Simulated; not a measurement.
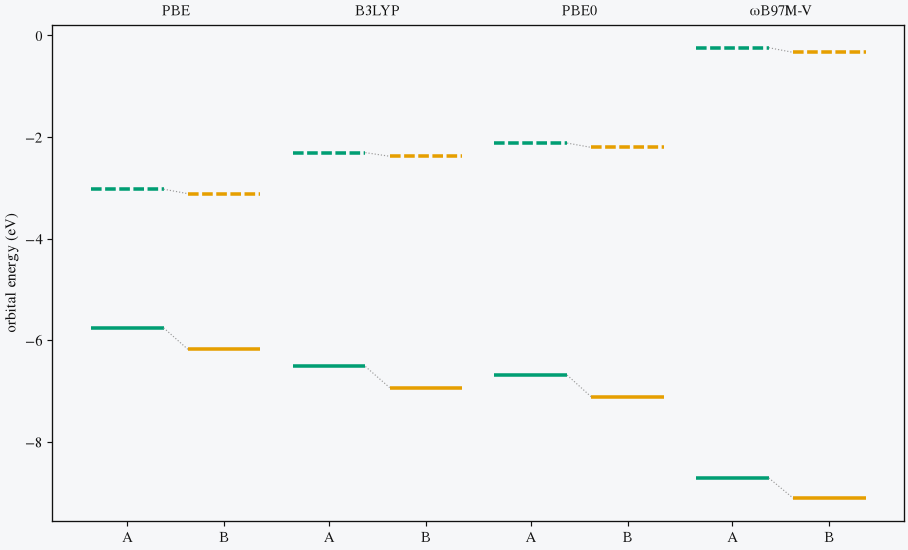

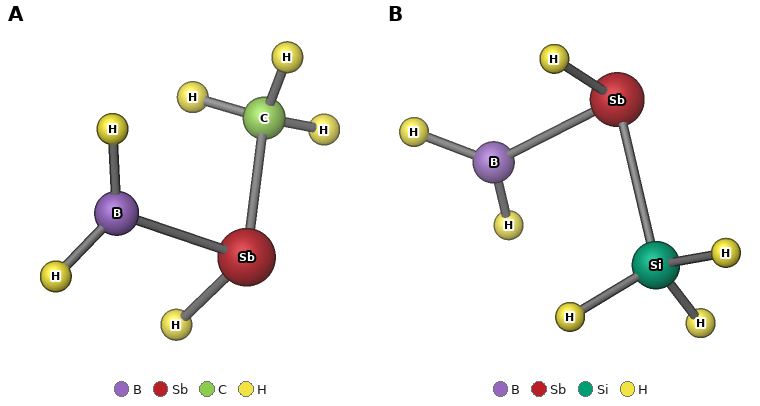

One change: A, CH₆BSb (SMILES [BH2][SbH][CH3]), becomes B, BSiSbH₆ (SMILES [BH2][SbH][SiH3]). CH₃ on Sb is replaced by SiH₃. HOMO (solid) and LUMO (dashed) computed in def2-TZVPP at PBE0-D4/def2-TZVP geometries, both minima by their frequencies, gas phase.

**What does the change do to HOMO and LUMO?**

PBE: the HOMO falls by 0.42 eV, the LUMO falls by 0.09 eV, and the separation goes from 2.73 to 3.06 eV. B3LYP: the HOMO falls by 0.42 eV, the LUMO falls by 0.07 eV, and the separation goes from 4.21 to 4.55 eV. PBE0: the HOMO falls by 0.43 eV, the LUMO falls by 0.09 eV, and the separation goes from 4.57 to 4.91 eV. ωB97M-V: the HOMO falls by 0.40 eV, the LUMO falls by 0.09 eV, and the separation goes from 8.47 to 8.77 eV.

**Do the functionals agree on the effect?**

They agree on the direction for both levels; the HOMO shift lies between −0.43 and −0.40 eV and the LUMO shift between −0.09 and −0.07 eV, while the separations themselves differ by up to 5.7 eV between functionals.

Known limits of this run: core potentials past krypton; spin-orbit coupling is left out, and with Sb it can shift these values.
